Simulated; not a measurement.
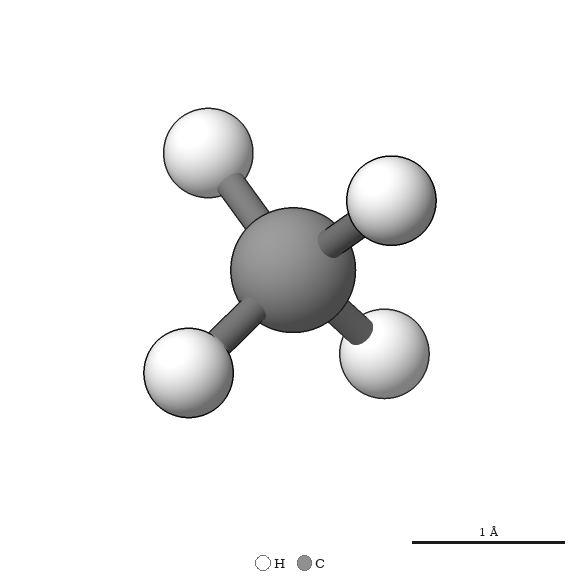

Rendered structure (ball-and-stick style).

> Count the atoms of each element.

CH4, 5 atoms: 1 carbon and 4 hydrogen.

> How many atoms are distinct by symmetry?

2: 4 H, 1 C.

> How many bonds of each kind are drawn?

4 C–H. Sticks follow a distance rule.

> Which point group does it belong to?

Td.

More results for the same structure follow; atom numbers are the same in all pictures, views and colours differ. The computed structure is the end point of a PBE0-D4/def2-TZVP optimisation.

### Shape

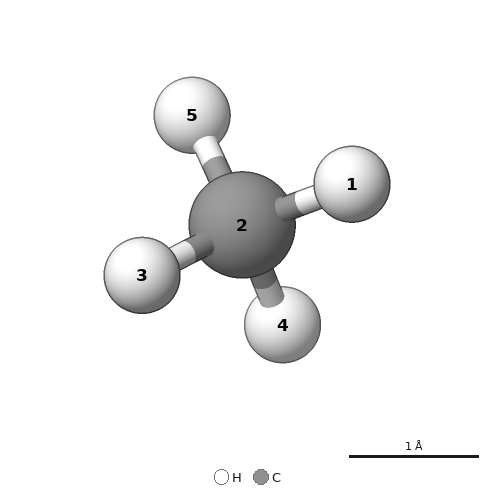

Atoms carry their numbers in the input.

> What is the geometry at C2?

C2 has 4 neighbours (H1 at 1.09, H3 at 1.09, H4 at 1.09, H5 at 1.09 Å); the arrangement is tetrahedral.

### Thermal motion

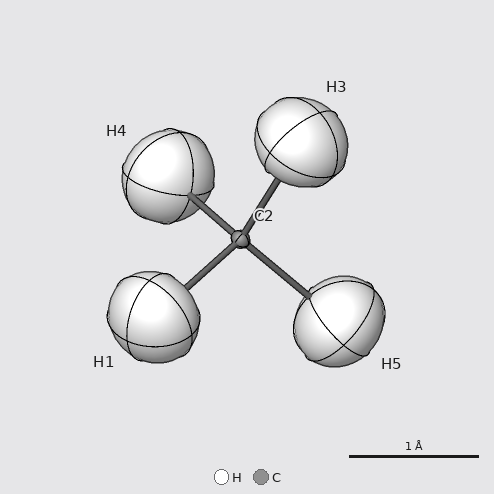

Displacement ellipsoids at the 50 % level, enlarged 3 times, from the internal vibrations of the free molecule (harmonic, no overall translation or rotation; no half-axis is drawn under 0.075 Å). Vibrations computed with RKS PBE0-D4/def2-TZVP. Temperature: 100 K.

> Which atom has the largest mean-square displacement?

H1, H3, H4, H5, with U_eq = 0.0061 Å².

List U_eq and the three principal root-mean-square amplitudes for each kind of atom.

| atom | U_eq (Å²) | rms amplitudes (Å) |
| --- | --- | --- |
| H1, H3, H4, H5 | 0.0061 | 0.071, 0.081, 0.081 |
| C2 | 0.00021 | 0.014, 0.014, 0.014 |

### Electronic properties

Properties computed with RKS PBE0-D4/def2-TZVPP.

> What is the HOMO energy (Kohn–Sham orbital)?

−10.98 eV.

> Give the HOMO–LUMO gap at this level.

12.68 eV.

### Vibrations

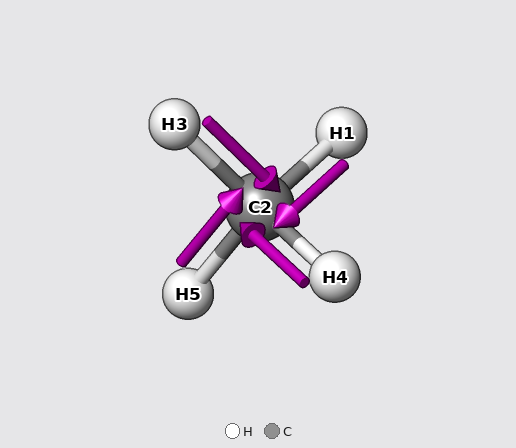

The arrows show one normal mode. Harmonic vibrations computed with RKS PBE0-D4/def2-TZVP at a stationary point of the same level.

> What kind of motion is it?

Mostly in-phase stretching of 4 C–H bonds.

> Estimate its harmonic wavenumber.

3047 cm⁻¹; it is mode 6 of 9 counted from the lowest.

### Charges

The questions are on Mulliken charges. Properties computed with RKS PBE0-D4/def2-TZVP.

List the Mulliken charges.

| atom | value (e) |
| --- | --- |
| H1 | 0.13 |
| C2 | −0.53 |
| H3 | 0.13 |
| H4 | 0.13 |
| H5 | 0.13 |

Mulliken values depend strongly on the basis set and can even reverse the polarity of a bond.

Wall time of the runs with 5 atoms in the input: PBE0-D4/def2-TZVPP, 0.25 s; PBE0-D4/def2-TZVP relaxation, 0.7 s; PBE0-D4/def2-TZVP vibrational analysis, 3.5 s. They ran on 4 threads of Arm Neoverse V1. Launch command: `dft run in.yaml --threads 4 --pin off --events-out ev --progress --plain --max-ram 9574MiB`. Each time covers all that its run computed. The hosts were shared with other jobs. The program was a development build.
